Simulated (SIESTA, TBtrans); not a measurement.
**Green-function transport: 21 atomic layers of InP(001), P-terminated, between Au(100) leads (relaxed at zero bias, lead layers held)**

Aim: how much does the transmission of 21 atomic layers of InP(001), P-terminated, between Au(100) leads (relaxed at zero bias, lead layers held) hang on the level of theory, and what does each level cost? The current runs along the third cell vector; the first and last atoms are layers of the leads.

Main program and level: SIESTA 5.4.2 and TBtrans 5.4.2; PBE, numerical atomic orbitals (DZP), PseudoDojo norm-conserving files converted to PSML; other levels are named step by step, in the first sound run; inputs show where later runs differ.

## (1) The starting structure

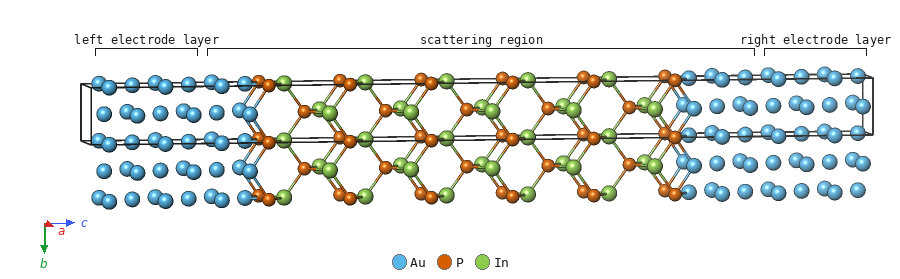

The starting structure, seen from the side, with the c axis across the page (gold blue, phosphorus orange, indium green). 1×2×1 cells are drawn. Some periodic images of atoms are drawn too.

The cell holds 47 atoms: 26 Au, 11 P and 10 In. Cell: a = 4.170 Å, b = 4.170 Å, c = 57.897 Å, α = 90.0°, β = 90.0°, γ = 90.0°. Regions: left electrode layer, 8 atoms (8 Au); scattering region, 31 atoms (10 Au, 11 P and 10 In); right electrode layer, 8 atoms (8 Au). The structure's axis is c.

## (2) Relaxing the channel

Contact distances set the coupling to the leads, so they are relaxed before any transport step; the lead layers are held so that they stay copies of the electrode cell.

RELAX.fdf

```
SystemLabel RELAX
NumberOfAtoms 47
NumberOfSpecies 3
%block ChemicalSpeciesLabel
  1 79 Au
  2 15 P
  3 49 In
%endblock ChemicalSpeciesLabel
LatticeConstant 1.0 Ang
%block LatticeVectors
  4.170000 0.000000 0.000000
  0.000000 4.170000 0.000000
  0.000000 0.000000 57.897189
%endblock LatticeVectors
AtomicCoordinatesFormat Ang
%block AtomicCoordinatesAndAtomicSpecies
  0.000000 0.000000 1.042500 1
  2.085000 2.085000 1.042500 1
  2.085000 0.000000 3.127500 1
  0.000000 2.085000 3.127500 1
  0.000000 0.000000 5.212500 1
  2.085000 2.085000 5.212500 1
  2.085000 0.000000 7.297500 1
  0.000000 2.085000 7.297500 1
  0.000000 0.000000 9.382500 1
  2.085000 2.085000 9.382500 1
  2.085000 0.000000 11.467500 1
  0.000000 2.085000 11.467500 1
  0.000000 0.000000 12.864953 2
  2.085000 0.000000 14.369067 3
  2.085000 2.085000 15.873181 2
  0.000000 2.085000 17.377295 3
  0.000000 0.000000 18.881410 2
  2.085000 0.000000 20.385524 3
  2.085000 2.085000 21.889638 2
  0.000000 2.085000 23.393752 3
  0.000000 0.000000 24.897866 2
  2.085000 0.000000 26.401980 3
  2.085000 2.085000 27.906094 2
  0.000000 2.085000 29.410208 3
  0.000000 0.000000 30.914323 2
  2.085000 0.000000 32.418437 3
  2.085000 2.085000 33.922551 2
  0.000000 2.085000 35.426665 3
  0.000000 0.000000 36.930779 2
  2.085000 0.000000 38.434893 3
  2.085000 2.085000 39.939007 2
  0.000000 2.085000 41.443121 3
  0.000000 0.000000 42.947236 2
  2.085000 0.000000 44.344689 1
  0.000000 2.085000 44.344689 1
  0.000000 0.000000 46.429689 1
  2.085000 2.085000 46.429689 1
  2.085000 0.000000 48.514689 1
  0.000000 2.085000 48.514689 1
  0.000000 0.000000 50.599689 1
  2.085000 2.085000 50.599689 1
  2.085000 0.000000 52.684689 1
  0.000000 2.085000 52.684689 1
  0.000000 0.000000 54.769689 1
  2.085000 2.085000 54.769689 1
  2.085000 0.000000 56.854689 1
  0.000000 2.085000 56.854689 1
%endblock AtomicCoordinatesAndAtomicSpecies
XC.Functional GGA
XC.Authors PBE
PAO.BasisSize DZP
PAO.EnergyShift 0.01 Ry
PAO.SplitNorm 0.15
Mesh.Cutoff 200 Ry
ElectronicTemperature 1200 K
Spin non-polarized
MaxSCFIterations 100
SCF.MustConverge false
SCF.DM.Tolerance 0.001
SCF.H.Tolerance 0.01 eV
SCF.Mixer.Method Pulay
SCF.Mixer.Weight 0.1
SCF.Mixer.History 8
WriteMullikenPop 1
%block kgrid.MonkhorstPack
  3 0 0 0.0
  0 3 0 0.0
  0 0 1 0.0
%endblock kgrid.MonkhorstPack
MD.TypeOfRun Broyden
MD.Steps 14
MD.MaxForceTol 0.1 eV/Ang
MD.MaxDispl 0.15 Ang
Geometry.Must.Converge false
WriteForces true
WriteMDXmol true
%block Geometry.Constraints
  atom [1 -- 8]
  atom [40 -- 47]
%endblock Geometry.Constraints
```

The run is started by

```
$ OMP_NUM_THREADS=1 mpirun -n 4 siesta RELAX.fdf > relax.out
```

The program printed:

```text
[set-up: chosen lines alone; mixer, timer, moment and ruler lines and repeats of a warning are left out throughout]
                           *  WELCOME TO SIESTA  *
reinit: Reading from file RELAX.fdf
reinit: System Label: RELAX
Semicore shell(s) with  8 electrons included in the valence for Au
Semicore shell(s) with 10 electrons included in the valence for In
%block PAO.Basis                 # Define Basis set
# WARNING: This information might be incomplete!
Au                    5                    # Species label, number of l-shells
 n=5   0   1                         # n, l, Nzeta
   2.437
   1.000
 n=6   0   2                         # n, l, Nzeta
   6.130      4.444
   1.000      1.000
 n=5   1   1                         # n, l, Nzeta
   2.867
   1.000
 n=6   1   1                         # n, l, Nzeta
   6.130
   1.000
 n=5   2   2                         # n, l, Nzeta
   4.668      3.122
   1.000      1.000
P                     2                    # Species label, number of l-shells
 n=3   0   2                         # n, l, Nzeta
   4.859      3.414
   1.000      1.000
 n=3   1   2 P   1                   # n, l, Nzeta, Polarization, NzetaPol
   6.081      4.321
   1.000      1.000
In                    4                    # Species label, number of l-shells
 n=5   0   2                         # n, l, Nzeta
   6.130      4.466
   1.000      1.000
 n=5   1   2                         # n, l, Nzeta
   8.345      6.217
   1.000      1.000
 n=4   2   1                         # n, l, Nzeta
   3.597
   1.000
 n=5   2   1                         # n, l, Nzeta
   8.345
   1.000
%endblock PAO.Basis
siesta: System type = bulk
initatomlists: Number of atoms, orbitals, and projectors:     47   817  1028
redata: Spin configuration                          = none
redata: Mesh Cutoff                                 =   200.0000 Ry
redata: Max. number of SCF Iter                     =      100
Total number of electrons:   679.000000
siesta: k-grid: Number of k-points = 5
  [ 1 -- 8 ]
  [ 40 -- 47 ]
                        Begin Broyden opt. move =      0
Attempting to read DM from file... Failed...
InitMesh: MESH = 36 x 36 x 500 = 648000
InitMesh: Mesh cutoff (required, used) =   200.000   205.985 Ry
[...]
iscf     Eharris(eV)        E_KS(eV)     FreeEng(eV)     dDmax    Ef(eV) dHmax(eV)
   scf:    1   -72448.733141  -107460.547603  -107462.255788  1.655229 -0.552158**********
   scf:    2  4901494.441741  1449127.246637  1449126.860345 54.450781-47.139072**********
   scf:    3   -53839.525256     9254.873673     9253.735699 55.718528 -1.155721**********
   scf:    4   -97899.016575   -83088.003083   -83088.703044 16.707057 -1.962436**********
   scf:    5  -133601.871446  -124202.566708  -124203.330903  8.021980 -2.546741200.645329
   scf:    6  -125064.705776  -124912.302351  -124912.936610  0.419796 -2.374851 39.435149
   scf:    7  -124840.832406  -124899.466344  -124900.071524  0.120299 -2.356563 46.913473
   scf:    8  -124939.222734  -124942.710436  -124943.275631  0.271931 -2.260020 12.882222
   scf:    9  -124958.132667  -124955.246263  -124955.775557  0.241967 -2.407482 12.020945
   scf:   10  -124945.082977  -124954.197994  -124954.726138  0.106279 -2.418572 13.354991
   scf:   11  -124963.010477  -124961.937539  -124962.452782  0.202884 -2.449410  8.387073
   scf:   12  -124963.097893  -124962.862806  -124963.367836  0.031617 -2.497741  2.339707
[... 111 or more further cycles, with the geometry moves between them ...]
   scf:    5  -124963.681586  -124963.810517  -124964.293776  0.079978 -2.723880  3.620306
   scf:    6  -124963.434538  -124963.732649  -124964.214714  0.016446 -2.716964  5.203377
   scf:    7  -124963.910704  -124963.834875  -124964.317389  0.009135 -2.708255  4.242216
   scf:    8  -124964.000904  -124963.923052  -124964.404899  0.003361 -2.700231  3.329092
   scf:    9  -124963.930078  -124963.926575  -124964.408375  0.000112 -2.699754  3.290972
   scf:   10  -124964.113595  -124964.040131  -124964.520855  0.005555 -2.680288  1.542666
   scf:   11  -124964.075896  -124964.072279  -124964.552319  0.004032 -2.662672  0.078793
   scf:   12  -124964.072533  -124964.072446  -124964.552409  0.000500 -2.661093  0.019262
   scf:   13  -124964.072524  -124964.072489  -124964.552425  0.000212 -2.661104  0.012651
   scf:   14  -124964.072410  -124964.072453  -124964.552422  0.000106 -2.661152  0.022168
   scf:   15  -124964.072496  -124964.072476  -124964.552427  0.000211 -2.661053  0.021005
   scf:   16  -124964.072485  -124964.072483  -124964.552437  0.000128 -2.661028  0.005909
SCF Convergence by DM+H criterion
max |DM_out - DM_in|         :     0.0001279477
max |H_out - H_in|      (eV) :     0.0059088621
SCF cycle converged after 16 iterations
[...]
siesta: E_KS(eV) =          -124964.0725
[...]
Max    0.061059    constrained
[...]
outcoor: Relaxed atomic coordinates (Ang):
[...]
siesta: Final energy (eV):
siesta:  Band Struct. =  -19330.332330
siesta:       Kinetic =   42167.615632
siesta:       Hartree =  816640.630683
siesta:         Edftu =       0.000000
siesta:       Eso     =       0.000000
siesta:    Ext. field =       0.000000
siesta:         Exch. =  -23018.071515
siesta:         Corr. =   -1465.782147
siesta:     Bulk bias =       0.000000
siesta:   Exch.-corr. =  -24483.853661
siesta:  Ion-electron =-1677746.767080
siesta:       Ion-ion =  718458.301944
siesta:       Ekinion =       0.000000
siesta: D3 dispersion =       0.000000
siesta:         Total = -124964.072483
siesta:         Fermi =      -2.661028
[...]
WARNING: BASIS_ENTHALPY and BASIS_HARRIS_ENTHALPY files are deprecated. They will be removed in future releases.
[...]
Job completed
Job completed
```

Wall time 12 min (4 MPI ranks of Arm Neoverse V1, shared host); peak memory 1.2 GiB.

Relaxation path:

| step | energy less that of the first step (eV) |
| --- | --- |
| 1 | 0.0000 |
| 2 | -0.1060 |
| 3 | -0.3164 |
| 4 | -0.3435 |
| 5 | -0.4359 |
| 6 | -0.4159 |
| 7 | -0.4846 |
| 8 | -0.4812 |

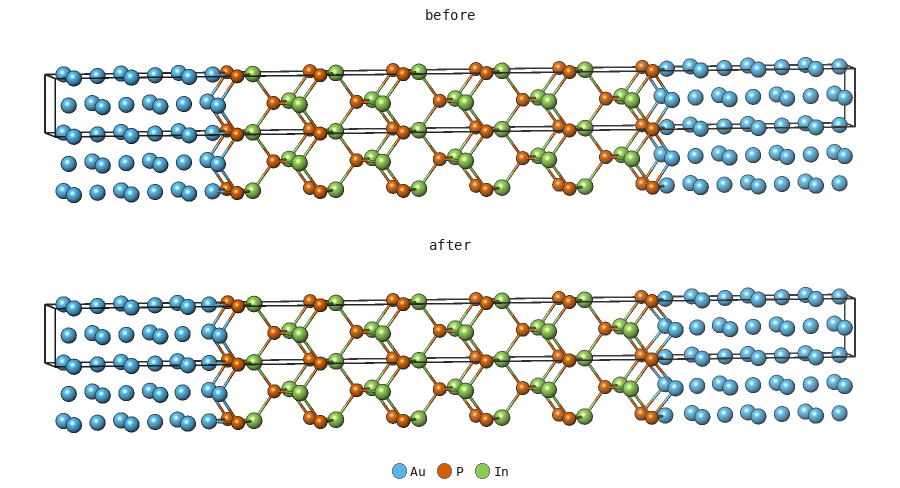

The structure before and after the relaxation, drawn at the same scale.

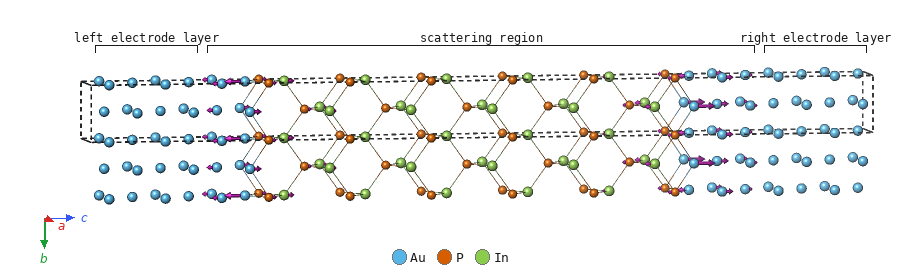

Displacements in the relaxation, exaggerated; the longest in the cell stands for 0.27 Å. 1×2×1 cells are drawn. Some periodic images of atoms are drawn too.

The atoms that moved most (Å):

| atom | dx | dy | dz | length |
| --- | --- | --- | --- | --- |
| Au35 | 0.000 | 0.000 | 0.267 | 0.267 |
| Au11 | 0.000 | 0.000 | -0.258 | 0.258 |
| Au37 | 0.000 | 0.000 | 0.118 | 0.118 |
| Au12 | 0.000 | 0.000 | 0.117 | 0.117 |
| Au34 | 0.000 | 0.000 | -0.111 | 0.111 |
| Au36 | 0.000 | 0.000 | 0.110 | 0.110 |
| Au10 | 0.000 | 0.000 | -0.094 | 0.094 |
| In14 | 0.000 | 0.000 | 0.094 | 0.094 |

This step gave:

```yaml
free_energy: -124964.5524 eV
fermi_energy: -2.661 eV
orbitals: 817
largest_force_component_on_a_free_atom: 0.06106 eV/Å
geometry_steps: 9
```

The path lists 8 of the run's 9 geometries; the energy of the last one is missing from the table. From the first geometry to the last the energy changes by -0.491 eV.

## (3) Bulk run of the lead

This step: PBE, numerical atomic orbitals (DZP), PseudoDojo norm-conserving files converted to PSML; periodic bulk run (SIESTA 5.4.2).

System of this step: principal layer of the lead. The cell holds 8 atoms: 8 Au. Cell: a = 4.170 Å, b = 4.170 Å, c = 8.340 Å, α = 90.0°, β = 90.0°, γ = 90.0°. The structure's axis is c.

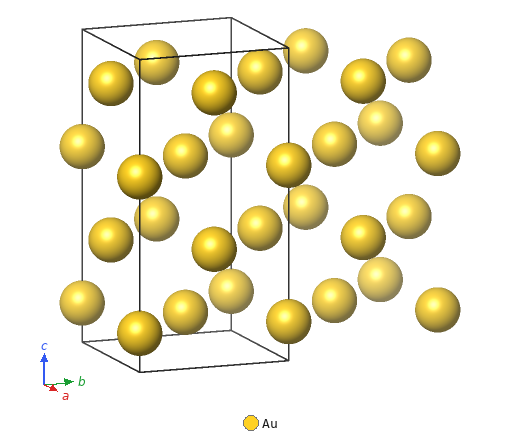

The cell of this step (gold yellow). 1×2×1 cells are drawn. Some periodic images of atoms are drawn too.

The half-infinite leads enter through self-energies, which come from the Hamiltonian of one bulk principal layer. This run also gives the lead's Fermi level, to which the junction is matched.

ELEC.fdf

```
SystemLabel ELEC
NumberOfAtoms 8
NumberOfSpecies 3
%block ChemicalSpeciesLabel
  1 79 Au
  2 15 P
  3 49 In
%endblock ChemicalSpeciesLabel
LatticeConstant 1.0 Ang
%block LatticeVectors
  4.170000 0.000000 0.000000
  0.000000 4.170000 0.000000
  0.000000 0.000000 8.340000
%endblock LatticeVectors
AtomicCoordinatesFormat Ang
%block AtomicCoordinatesAndAtomicSpecies
  0.000000 0.000000 1.042500 1
  2.085000 2.085000 1.042500 1
  2.085000 0.000000 3.127500 1
  0.000000 2.085000 3.127500 1
  0.000000 0.000000 5.212500 1
  2.085000 2.085000 5.212500 1
  2.085000 0.000000 7.297500 1
  0.000000 2.085000 7.297500 1
%endblock AtomicCoordinatesAndAtomicSpecies
XC.Functional GGA
XC.Authors PBE
PAO.BasisSize DZP
PAO.EnergyShift 0.01 Ry
PAO.SplitNorm 0.15
Mesh.Cutoff 300 Ry
ElectronicTemperature 300 K
Spin non-polarized
MaxSCFIterations 200
SCF.MustConverge true
SCF.DM.Tolerance 0.0001
SCF.H.Tolerance 0.001 eV
SCF.Mixer.Method Pulay
SCF.Mixer.Weight 0.05
SCF.Mixer.History 10
WriteMullikenPop 1
%block kgrid.MonkhorstPack
  6 0 0 0.0
  0 6 0 0.0
  0 0 12 0.0
%endblock kgrid.MonkhorstPack
Diag.ParallelOverK true
TS.HS.Save true
TS.DE.Save true
```

The run is started by

```
$ OMP_NUM_THREADS=1 mpirun -n 4 siesta ELEC.fdf > periodic.lead.out
```

The program printed:

```text
[set-up: chosen lines alone; mixer, timer, moment and ruler lines and repeats of a warning are left out throughout]
                           *  WELCOME TO SIESTA  *
reinit: Reading from file ELEC.fdf
reinit: System Label: ELEC
Semicore shell(s) with  8 electrons included in the valence for Au
Semicore shell(s) with 10 electrons included in the valence for In
%block PAO.Basis                 # Define Basis set
# WARNING: This information might be incomplete!
Au                    5                    # Species label, number of l-shells
 n=5   0   1                         # n, l, Nzeta
   2.437
   1.000
 n=6   0   2                         # n, l, Nzeta
   6.130      4.444
   1.000      1.000
 n=5   1   1                         # n, l, Nzeta
   2.867
   1.000
 n=6   1   1                         # n, l, Nzeta
   6.130
   1.000
 n=5   2   2                         # n, l, Nzeta
   4.668      3.122
   1.000      1.000
P                     2                    # Species label, number of l-shells
 n=3   0   2                         # n, l, Nzeta
   4.859      3.414
   1.000      1.000
 n=3   1   2 P   1                   # n, l, Nzeta, Polarization, NzetaPol
   6.081      4.321
   1.000      1.000
In                    4                    # Species label, number of l-shells
 n=5   0   2                         # n, l, Nzeta
   6.130      4.466
   1.000      1.000
 n=5   1   2                         # n, l, Nzeta
   8.345      6.217
   1.000      1.000
 n=4   2   1                         # n, l, Nzeta
   3.597
   1.000
 n=5   2   1                         # n, l, Nzeta
   8.345
   1.000
%endblock PAO.Basis
siesta: System type = bulk
initatomlists: Number of atoms, orbitals, and projectors:      8   152   200
redata: Spin configuration                          = none
redata: Mesh Cutoff                                 =   300.0000 Ry
redata: Max. number of SCF Iter                     =      200
Total number of electrons:   152.000000
siesta: k-grid: Number of k-points = 240
Attempting to read DM from file... Failed...
InitMesh: MESH = 48 x 48 x 90 = 207360
InitMesh: Mesh cutoff (required, used) =   300.000   321.851 Ry
[...]
iscf     Eharris(eV)        E_KS(eV)     FreeEng(eV)     dDmax    Ef(eV) dHmax(eV)
   scf:    1   -32185.910798   -32225.055074   -32225.065596  1.796731  0.693016 11.990292
   scf:    2   -32236.641173   -32230.953244   -32230.963551  0.103014  0.419524 10.613905
   scf:    3   -32260.927681   -32251.847213   -32251.854933  0.662901 -1.443272  0.136670
   scf:    4   -32251.781225   -32251.820534   -32251.828362  0.018868 -1.514937  0.263518
   scf:    5   -32251.868657   -32251.850413   -32251.858054  0.016492 -1.559256  0.049754
   scf:    6   -32251.846700   -32251.849534   -32251.857133  0.007368 -1.545263  0.079564
   scf:    7   -32251.851424   -32251.850924   -32251.858540  0.005021 -1.556453  0.006072
mix: Pulay -- inversion failed, > SVD [rank/size] 4 / 6
   scf:    8   -32251.850933   -32251.850933   -32251.858547  0.000454 -1.555685  0.001430
   scf:    9   -32251.850932   -32251.850932   -32251.858547  0.000003 -1.555665  0.001424
   scf:   10   -32251.850932   -32251.850932   -32251.858547  0.000007 -1.555657  0.001343
   scf:   11   -32251.850932   -32251.850932   -32251.858547  0.000006 -1.555649  0.001265
   scf:   12   -32251.850932   -32251.850932   -32251.858548  0.000097 -1.555519  0.000104
SCF Convergence by DM+H criterion
max |DM_out - DM_in|         :     0.0000974670
max |H_out - H_in|      (eV) :     0.0001039715
SCF cycle converged after 12 iterations
[...]
siesta: E_KS(eV) =           -32251.8509
[...]
Max    0.027535    constrained
[...]
siesta: Final energy (eV):
siesta:  Band Struct. =   -5007.516818
siesta:       Kinetic =    9241.665178
siesta:       Hartree =    5919.500859
siesta:         Edftu =       0.000000
siesta:       Eso     =       0.000000
siesta:    Ext. field =       0.000000
siesta:         Exch. =   -5336.336898
siesta:         Corr. =    -329.981047
siesta:     Bulk bias =       0.000000
siesta:   Exch.-corr. =   -5666.317945
siesta:  Ion-electron =  -22022.385210
siesta:       Ion-ion =  -19724.313815
siesta:       Ekinion =       0.000000
siesta: D3 dispersion =       0.000000
siesta:         Total =  -32251.850932
siesta:         Fermi =      -1.555519
[...]
WARNING: BASIS_ENTHALPY and BASIS_HARRIS_ENTHALPY files are deprecated. They will be removed in future releases.
[...]
Mulliken Atomic Populations:
Atom #   charge [q] valence [e]  Species
     1     0.000000   19.000000  Au
     2     0.000000   19.000000  Au
     3    -0.000000   19.000000  Au
     4     0.000000   19.000000  Au
     5    -0.000000   19.000000  Au
     6     0.000000   19.000000  Au
     7    -0.000000   19.000000  Au
     8    -0.000000   19.000000  Au
--------------------
 Total    -0.000000
[...]
Job completed
Job completed
```

Wall time 20 s (4 MPI ranks); peak memory 0.79 GiB.

This step gave:

| Item | Value |
| --- | --- |
| free energy | -32251.8585 eV |
| Fermi energy | -1.556 eV |
| orbitals | 152 |
| largest coupling past the next principal layer | 0 eV |

SIESTA lists orbital radii in bohr. The longest on the lead's atoms, 6.13 bohr, is 3.24 Å, so two such orbitals overlap up to 6.49 Å; the nearest atoms of layers two apart are 10.63 Å apart. The projectors of the pseudopotentials let the Hamiltonian reach a little farther than the overlap.

The open system couples each principal layer to its neighbours alone. The stored Hamiltonian has no element past the next layer.

(Continued in part 2 of 3.)

[Logs are printed without paths, hosts, clocks, repeated set-up lines and the standing remarks that a program may print on its own settings, such as how far it seeks lower states.]

[Hosts, paths, dates, database ids (printed as entryN), source tags and the programs' standing remarks are cut or masked in the printed files.]

[The hand estimate by Mott's formula is printed only where it lies within 25 % of the full integral.]
